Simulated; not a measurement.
# States layer by layer in S/Cu(110)

The density of states of S/Cu(110), projected onto the atoms of each layer (PBE, 6 × 6 k-points in the plane). Symbols along the top name the layers, the dashed line is the Fermi level. The brightest or darkest 1 % of values share one colour.

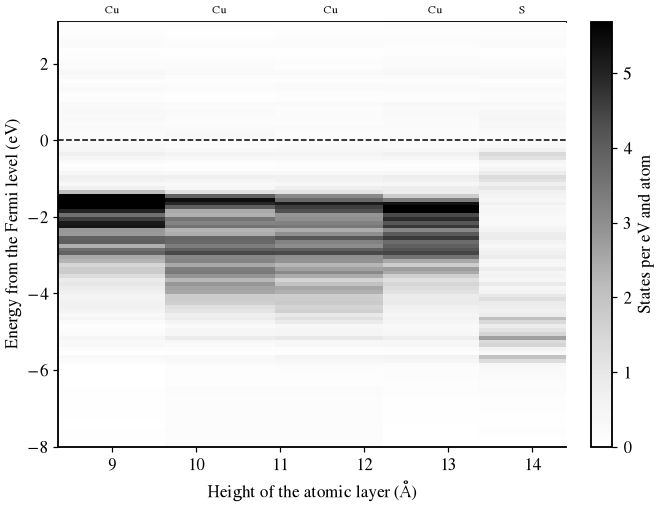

Within 1 eV of the Fermi level the S layer at 13.9 Å (one atom a cell, where full layers have four) has the most states, 0.53 per eV and atom, and the Cu layers at 10.3 and 11.6 Å the fewest, 0.27. There is one S atom to 36.9 Å² of surface. S sits on the upper face alone, in hollows; whether it would rather sit elsewhere isn't told here. The lower face is bare. Only some of the empty bands were computed, so the map stops below the last of them and may lack states near its top.

Run time: 9.4 min on 4 threads of Arm Neoverse V1, shared host (relaxation of atoms and DOS, PBE, Cu16S, 17 atoms, k-mesh 6×6×1, cutoff 420 eV).
